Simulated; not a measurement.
## EuS: single-point calculation

The run: single-point calculation of EuS (Fm-3m, 2 atoms in the cell). Method and program: DFT PBEsol+U, scalar-relativistic, plane waves, PAW, Ueff = 6 eV on Eu f, spin-polarised.

The structure was built on a prototype by a generator; it need not be a known phase. It belongs to a series of runs on one base structure; here: band edges sought over the zone. Figures and captions count atoms from 1; the log counts them from 0 in places.

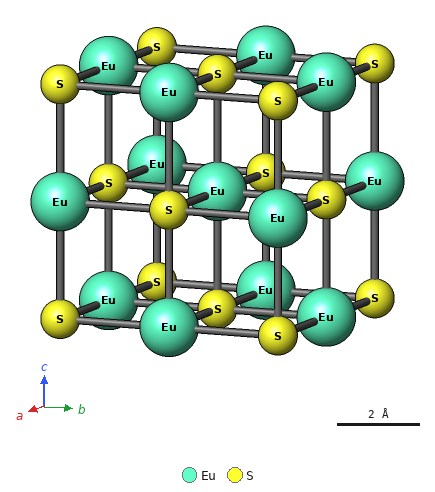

Figure 1. The structure (ball-and-stick view of the cell 4 times as large as that of the calculation, set on its symmetry axes, seen slightly off an axis). An atom can appear more than once, as a periodic image.

**The input**
```yaml
crystal:
  lattice:
    - [0.0, 2.9373693288, 2.9373693288]
    - [2.9373693288, 0.0, 2.9373693288]
    - [2.9373693288, 2.9373693288, 0.0]
  atoms:
    - { symbol: Eu, position: [0.5, 0.5, 0.5], spin: 7.53 }
    - { symbol: S, position: [0.0, 0.0, 0.0] }
basis:
  ecutwfc: 420
  xc_grid: 2
kpoints:
  mp_grid: { grid: [10, 10, 10] }
  band_path: { path: [VBM, CBM], npoints: 2 }
hamiltonian:
  xc: pbesol
  hubbard: { sites: [{ species: Eu, l: f, u_eff: 6.0 }] }
scf:
  occupations: { method: gaussian, width: 0.02 }
  lower_state_search: "off"
output:
  forces: true
  stress: true
  eigenvalues: true
  populations: true
  hubbard: { sites: [{ species: Eu, l: f }] }
magnetization:
  spin_polarized: true
checkpoint:
  read: start.run
  write: ck
  compress: false
  write_wavefunctions: false
  write_every: 100000
```

Command:
```bash
dft run input.yaml --threads 8 --pin off --max-ram 14336MiB --backend cpu --events-out ev --progress --plain --runs-dir out
```

**Log**
```
Eu: projections on atomic orbitals take those of the free atom [Kr 4d10] 4f7 5s2 5p6 5d0 6s2, of charge +0.00 (hamiltonian.pseudopotentials.projection_atoms); the dataset's partial waves leave at most 1.0e-3 of an orbital's norm unspanned inside its sphere
S: projections on atomic orbitals take those of the free atom [Ne] 3s2 3p4, of charge +0.00 (hamiltonian.pseudopotentials.projection_atoms); the dataset's partial waves leave at most 1.6e-7 of an orbital's norm unspanned inside its sphere
Engine: dft, aarch64-unknown-linux-gnu
Pseudopotentials: kind: paw
Pseudopotential: Eu, paw, valence charge 17, recommended cutoff 420 eV (normal), Eu.paw
Pseudopotential: S, paw, valence charge 6, recommended cutoff 420 eV (normal), S.paw
Functional definition: PBEsol
  exchange = pbesol_x
  correlation = pbesol_c
Crystal: 2 atoms, lattice volume = 50.688 Å³
Basis set: ecut = 420 eV, 965 PW (Γ), exchange–correlation on 60×60×60 points (8 copies of the dense FFT grid, shifted against one another)
Bands: 20, of which v1, the nominal top of the filled ones, is band 12 counted from 1 (11 counted from 0)
Symmetry: 48 space group operations
Space group: Fm-3m (ITA 225), of the structure as read, at distance tolerance 3.7e-5 Å
Magnetic group: BNS 225.116 (UNI 1618), of the structure as read, at distance tolerance 3.7e-5 Å
k-points: 47 of 1000
Non-local potential: Eu, projectors of the file, l = 0: 3, l = 1: 2, l = 2: 2, l = 3: 3
Non-local potential: S, projectors of the file, l = 0: 2, l = 1: 2, l = 2: 2
PAW form: soft (Blöchl's): semilocal exchange-correlation on the pseudo side does not see the compensation charge
PAW frozen core: Eu, regenerated for the run's functional, and the local potential with it (the file was generated under x = pbe(κ = 0.804, μ = 0.2195149727645171), c = pbe(β = 0.06672455060314922))
PAW frozen core: S, regenerated for the run's functional, and the local potential with it (the file was generated under x = pbe(κ = 0.804, μ = 0.2195149727645171), c = pbe(β = 0.06672455060314922))
PAW one-centre angular grid: Eu, 590 points (default); XC on 64 Gauss nodes
PAW one-centre angular grid: S, 110 points (default); XC on 64 Gauss nodes
Initial density: read from a saved state, or passed on in memory by an earlier SCF of this step, an earlier step, the calling program or the single point that the run made first
Starting moments: Σ|m| = 7.53 μB on 1 of 2 sites; this step starts from the density that it was given
Initial wavefunctions: pseudopotential atomic-orbital guess
Functional: x = pbesol(κ = 0.804, μ = 0.12345679012345678), c = pbesol(β = 0.046)
iter 1 solved again at ethr=1.14e-8 eV; its pass at ethr=3.10e-3 eV (dr2=2.62e-6 eV) is discarded
SCF iter   1: F=—  HF=-9553.443551 eV  |F-HF|=—  |Δ(HF+E_count)|=         —  Δρ=1.16e-7 (↑9.78e-8 ↓1.16e-7)  dr2=1.30e-12  dr2_m=4.61e-12  M=7.000 μB ∫|m|=7.144 μB  β_m=0.30  ethr=1.14e-8  ⟨swp⟩=4.1  Hψ=16562  notcnv=0
eigensolver tolerance schedule: the retry pair's looser diagonalisation over-reported the residual by 2023462.87 of it (diagonalisation noise at an unbounded share of the residual, at the tolerance the schedule requests for it); recorded, not acted on — ethr = c·dr2/N_el stays at c = 1.0e-1
preconditioner: auto → none  [insulator: Δε(μ)=0.347 eV  Ē_g=13.840 eV  σ=0.020 eV  W_gap=1.00  n_scr=14 (ndim 8)  ℏωp=23.9 eV  f_vac=0.000  D(μ)=0.00/eV (n_scr^D=0)  ε∞_Penn≈4.0]
SCF iter   2: F=-9553.443551 eV  HF=-9553.443551 eV  |F-HF|=1.09e-11  |Δ(HF+E_count)|=   9.37e-8  Δρ=9.59e-8 (↑9.59e-8 ↓8.37e-8)  dr2=6.69e-12  dr2_m=2.98e-12  M=7.000 μB ∫|m|=7.144 μB  ethr=1.00e-12  ⟨swp⟩=5.5  Hψ=6633  notcnv=0
SCF 1 converged in 2 iterations: F = -9553.443551 eV  dr2 = 6.69e-12
  greatest PAW one-centre occupation: 1.000 electrons in one spin orbital (limit 2), on the Eu atom at site 0 (counted from 0), in its partial waves of l = 0
NSCF: frozen V_eff on 16 k-points
NSCF: frozen V_eff on 16 k-points
NSCF: frozen V_eff on 14 k-points
NSCF: frozen V_eff on 5 k-points
NSCF: frozen V_eff on 5 k-points
NSCF: frozen V_eff on 5 k-points
NSCF: frozen V_eff on 5 k-points
NSCF: frozen V_eff on 3 k-points
NSCF: frozen V_eff on 3 k-points
SCF converged after 2 iterations
Magnetization: 7.0000 μB (15.0000 up, 8.0000 down)
Absolute magnetization: 7.1441 μB (∫|ρ↑−ρ↓|, with the PAW one-centre terms)
Spin contamination: 0.0100 ħ² per cell (⟨S²⟩ above its minimum at these occupations)
Per-site moments (μB) at R_I (Å): [(6.843919814849189, 1.21166484813), (-0.06787949108432383, 1.21166484813)]
Free energy (F): -9553.443551 eV
Harris-Foulkes:  -9553.443551 eV  (|F-HF|=1.09e-11)
Internal energy: -9553.443551 eV  (E = F + TS)
E sigma→0 (E₀):  -9553.443551 eV
Fermi energy:    9.642219 eV
--- Per-component energies (eV) ---
  E_band       = -8.930579
  E_kinetic    = 459.663656
  E_local      = -2121.782459  (includes V_loc(G=0)·N_el)
  E_nonlocal   = 510.174746
  E_hartree    = 844.058605
  E_xc         = -272.761704
  E_vxc        = -290.709882  (∫ρ·V_xc dr)
  E_hubbard    = 0.161294  (on-site DFT+U / exact-exchange correction)
  E_vhub       = -20.603316  (the Hubbard potential's part of the band-sum identity)
  E_paw        = -6874.981477  (= ΣΔE_a)
  E_vpaw       = -233.790647  (= ΣTr[D̂ρ^β])
  E_aug_tail   = 0.000001  (compensation charges beyond the density's cutoff)
  E_ewald      = -2098.624993
  E_core_change = 0.648780  (= ΣΔE_core)
  E_smearing   = -0.000000  (= −TS)
  E_closure    = 0.000000  (closes the sum)
  Σ components = -9553.443551   (vs F -9553.443551, Δ=0.00e0)
--- Forces (eV/Å), atoms counted from 1 ---
  atom   1  Eu     0.00000000    -0.00000000    -0.00000000
  atom   2  S     -0.00000000     0.00000000    -0.00000000
  max |Σ_I F_I| component: 7.72e-29 eV/Å
--- Stress (GPa, compression-positive) ---
       -0.021498       0.000000      -0.000000
        0.000000      -0.021498       0.000000
       -0.000000       0.000000      -0.021498
  P = ⅓ Tr σ = -0.0215 GPa (-0.215 kbar)
--- Band table (eV; the first three rows and the last of 94) ---
  k-point 0 ↑: bands = ["-30.0983", "-8.8909", "-8.8909", "-8.8909", "-2.8278", "7.2656", "7.2656", "7.2656", "8.1817", "8.4128", "8.4128", "8.4128", "9.4688", "9.4688", "9.4688", "11.7550", "11.8492", "11.8492", "11.8492", "12.7853"]
  k-point 1 ↑: bands = ["-30.0966", "-8.9363", "-8.8938", "-8.8938", "-2.7370", "7.0633", "7.2311", "7.2311", "8.1901", "8.3942", "8.3942", "8.4134", "9.1536", "9.2575", "9.2575", "11.8806", "12.0506", "12.0506", "12.3594", "13.1848"]
  k-point 2 ↑: bands = ["-30.0924", "-9.0507", "-8.9014", "-8.9014", "-2.4995", "6.5208", "7.1289", "7.1289", "8.2105", "8.3493", "8.3493", "8.4148", "8.7488", "8.8725", "8.8725", "12.0744", "12.5777", "12.5777", "13.5033", "14.1737"]
  k-point 46 ↓: bands = ["-26.9719", "-6.8878", "-6.8107", "-6.8091", "-2.1654", "6.8040", "7.1089", "7.3101", "12.2671", "13.9891", "15.1863", "15.9870", "17.0992", "18.1114", "18.5947", "18.7127", "18.9693", "18.9971", "19.0018", "19.0851"]
Occupation matrices written to [file]
--- Löwdin populations: 2 sites ---
  site symbol       q [e]    m [muB]
     0     Eu     16.7566     7.0875
     1      S      6.2130    -0.0952
  spilling = 0.001322 (of n_electrons = 23.000000)
--- Occupation matrices: 1 shell (run DFT+U table (all-electron-ortho-atomic); ε = 1.08e-4) ---
  Eu0 f_4F: site group Oh (m-3m)
  Eu0 f_4F up     Tr n = 6.9606  λ = 0.992 0.992 0.992 0.996 0.996 0.996 0.996  [3× z3 0.33 (T1u 1.00) T1u(1.00) | 4× z(x2-y2) 0.25 (T2u 0.75) T2u(0.75)]
  Eu0 f_4F dn     Tr n = 0.0147  λ = 0.000 0.001 0.001 0.001 0.003 0.003 0.003  [xyz 1.00 (A2u 1.00) A2u(1.00) | 3× z(x2-y2) 0.33 (T2u 1.00) T2u(1.00) | 3× z3 0.33 (T1u 1.00) T1u(1.00)]
  Tr n, λ and their labels are of the run-group-symmetrised matrices; stabiliser: 48 of 96 elements of G0×{1,Θ} (closed), max defect 4.1e-15 at τ = 2.3e-5
```

**File populations.tsv**
```
# site	symbol	l	j	q_up	q_dn
# orbitals = lowdin
# n_electrons = 23.000000
# spilling = 0.001322
# projection_atom_Eu: [Kr 4d10] 4f7 5s2 5p6 5d0 6s2
# projection_atom_S: [Ne] 3s2 3p4
0	Eu	0_5S	-	0.973652	0.976421
0	Eu	0_6S	-	0.194613	0.179425
0	Eu	1_5P	-	2.990835	2.984846
0	Eu	2_5D	-	0.798026	0.673892
0	Eu	3_4F	-	6.964926	0.019927
1	S	0_3S	-	0.781923	0.788801
1	S	1_3P	-	2.276973	2.365332
```

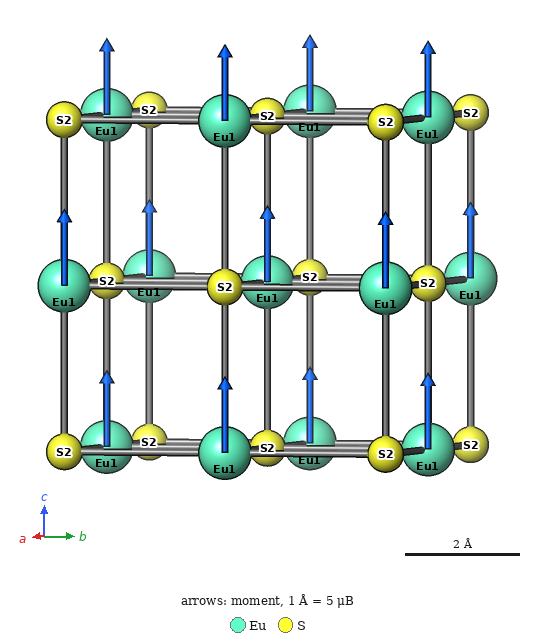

Figure 2. Magnetic moments of the sites as blue arrows (ball-and-stick view of the cell 4 times as large as that of the calculation, set on its symmetry axes, seen at an oblique angle; atoms are numbered from 1 in the order of the input); small moments hardly show. The run is collinear, so the axis drawn is arbitrary. Site moments: Eu1 (6.84 μB); S2 (−0.07 μB). They are counted near the atoms and needn't add up to the moment of the cell.

**Key numbers**

```json
{"quantity": "outcome", "value": "converged"}
{"quantity": "space group (tolerance 0.01 Å)", "value": "Fm-3m (225)"}
{"quantity": "electrons treated", "value": "23"}
{"quantity": "free energy", "value": "−9553.4436 eV"}
{"quantity": "Fermi energy", "value": "9.642 eV"}
{"quantity": "gap on the k-point mesh", "value": "0.35 eV"}
{"quantity": "gap on the band path", "value": "0.35 eV"}
{"quantity": "net moment of the cell", "value": "7.00 μB"}
{"quantity": "integrated absolute moment", "value": "7.14 μB"}
{"quantity": "pressure", "value": "−0.02 GPa"}
{"quantity": "largest force (length of the vector)", "value": "under 0.001 eV/Å"}
{"quantity": "hardware", "value": "8 threads of Arm Neoverse V2, 24 GiB of memory available, shared host"}
{"quantity": "wall time", "value": "1.7 s (CPU time 8.6 s)"}
{"quantity": "peak memory", "value": "0.47 GiB"}
```

**Notes**

The electronic state found may not be the lowest one. The program warns: the state was not tested for a lower one. DFT+U on an f shell has many self-consistent states, and spin–orbit coupling is left out here.
